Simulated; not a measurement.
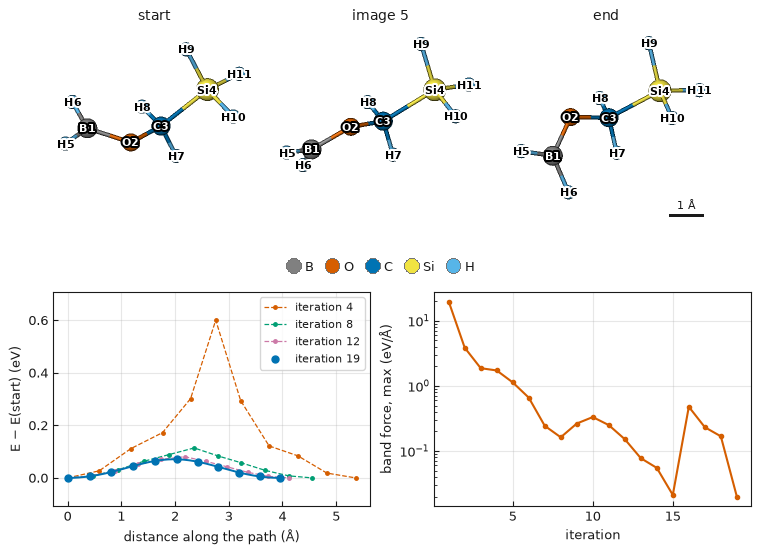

A search for the minimum-energy path of CH₇BOSi by the nudged elastic band. Images are numbered from 0 (start) to 10 (end). The plot follows the band through its iterations. Style: ball-and-stick. Shown from a free direction.

Theory: RKS PBE-D4/6-31G*. Set-up: 9 movable images; climbing image; force threshold 0.03 eV/Å; iteration limit 60; starting path through a guess of the saddle point.

> How did the profile develop, and is the result final?

The result is final at these settings. The band converged in 19 iterations. The largest component of the band force went from 20 to 0.02 eV/Å. The climbing image converged on the top of the path. Its vibrational analysis gives one imaginary mode (94i cm⁻¹), as a transition state must have. The first iteration put the highest image at 4.850 eV. The barrier is about 0.071 eV in both directions, with image 5 at the top; the ends have the same energy.

Wall-clock times: PBE-D4/6-31G* vibrational analysis, 94 s; PBE-D4/6-31G* path search (11 atoms), 5.7 min. They ran on one thread (processor not recorded). The times give a sense of scale, and aren't a controlled comparison. The program was a development build.
